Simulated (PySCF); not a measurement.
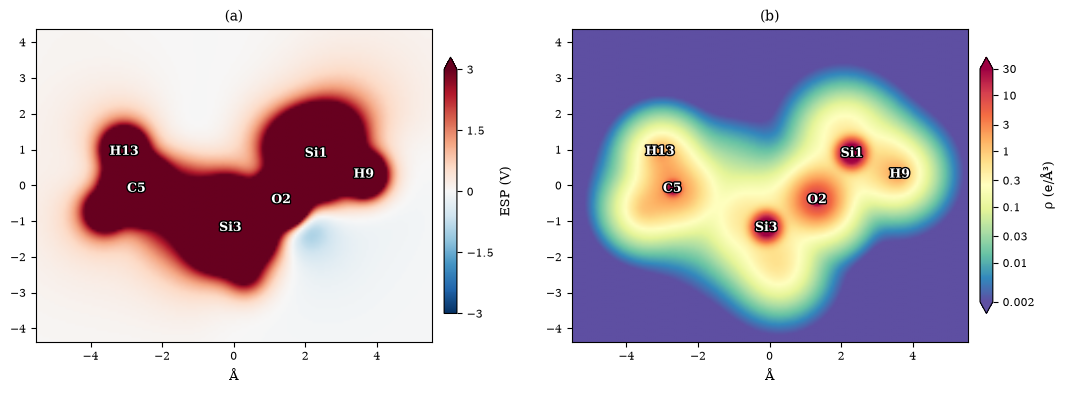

*CH8OSSi3. (a) electrostatic potential; (b) total electron density on the plane of atoms O2, Si1 and H9.*

Geometry: GFN2-xTB.

The calculation used PBE0/pcSseg-1, SCF density, gas phase, non-relativistic in PySCF.

Input

```
{"job": {"kind": "nmr", "xc": "PBE0", "basis": "pcSseg-1"}, "charge": 0, "multiplicity": 1}
Si    -2.829824    -0.335777     0.042537
O     -1.575934     0.031258     1.013216
Si    -0.016855     0.063504     1.446437
Si     1.466697     1.209950     0.093754
C      2.283890    -0.523874    -0.119989
S      1.123185    -1.658230     0.768484
H     -2.714950     0.536038    -1.126605
H     -2.738706    -1.745518    -0.321332
H     -3.987912    -0.025276     0.872835
H     -0.099915     0.055062     2.902415
H      2.404399     2.160637     0.699779
H      1.054294     1.735679    -1.214099
H      2.368928    -0.878142    -1.144432
H      3.262025    -0.625781     0.344860
```

Command:

```sh
OMP_NUM_THREADS=1 python probes_run.py task.json out
```

> What do the fields say about this system?

The plane passes through Si, O, C and H nuclei.
Si–O (1.62 Å): ρ is about 1.1 e/Å³ halfway.
C–H (1.09 Å): the density is about 2 e/Å³ at the midpoint.
Si–H (1.46 Å): ρ at the midpoint is about 0.83 e/Å³.
Outside the dense part of the molecule the potential is most negative (−0.9 V) near O2.

Run time: the PBE0/pcSseg-1 NMR shielding run behind this (14 atoms in its input) took 31 s of wall time on one thread of Arm Neoverse V1, with a peak memory of 0.76 GiB. The host was shared with other jobs.
